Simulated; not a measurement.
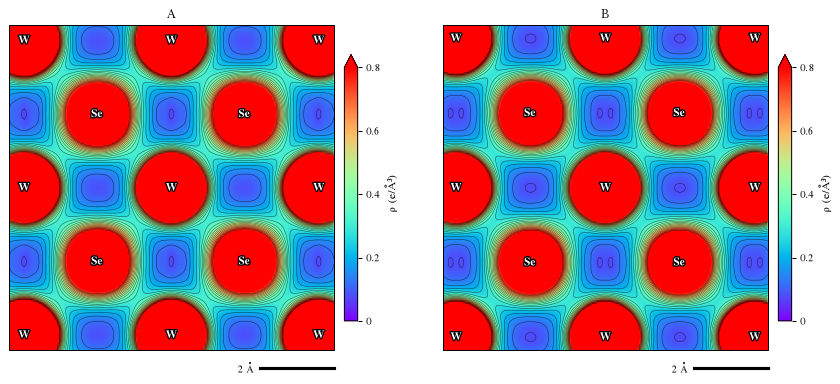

WSe. The valence charge density (pseudo) of two cells that differ in size, on the (011) plane of each (indices in the axes of the calculation cell), at one length scale and on one colour scale: B has 23.2 Å³ an atom and A 22.3.

Space group Fm-3m; started from the rock salt prototype, which need not be the ambient phase; spin-polarised.

Level of theory: DFT r2SCAN+U, scalar-relativistic, plane waves, PAW.

Core electrons are frozen (PAW), and the valence fields are smoothed inside the atomic spheres.

The larger cell:

```
W Se
1.0
     0.00000    2.85301    2.85301
     2.85301    0.00000    2.85301
     2.85301    2.85301    0.00000
W Se
1 1
Direct
  0.00000 0.00000 0.00000
  0.50000 0.50000 0.50000
```

The smaller cell: a = 3.980 Å, b = 3.980 Å, c = 3.980 Å, α = 60.00°, β = 60.00°, γ = 60.00°.

### What does the compression do to the bonding and the properties?

From the larger cell to the smaller, the shortest W–Se contact goes from 2.85 to 2.81 Å, and the density at its midpoint from 0.3 to 0.32 e/Å³; the pressure goes from 0.0 to 3.4 GPa.

Wall-clock times with 2 atoms in the input: r2SCAN+U cell relaxation, 39 s; r2SCAN+U single point, 1.8 min. They ran on one thread of virtual AMD Turin (Zen 5). Each time covers all that its run computed. The hosts were shared with other jobs. The program was a development build.
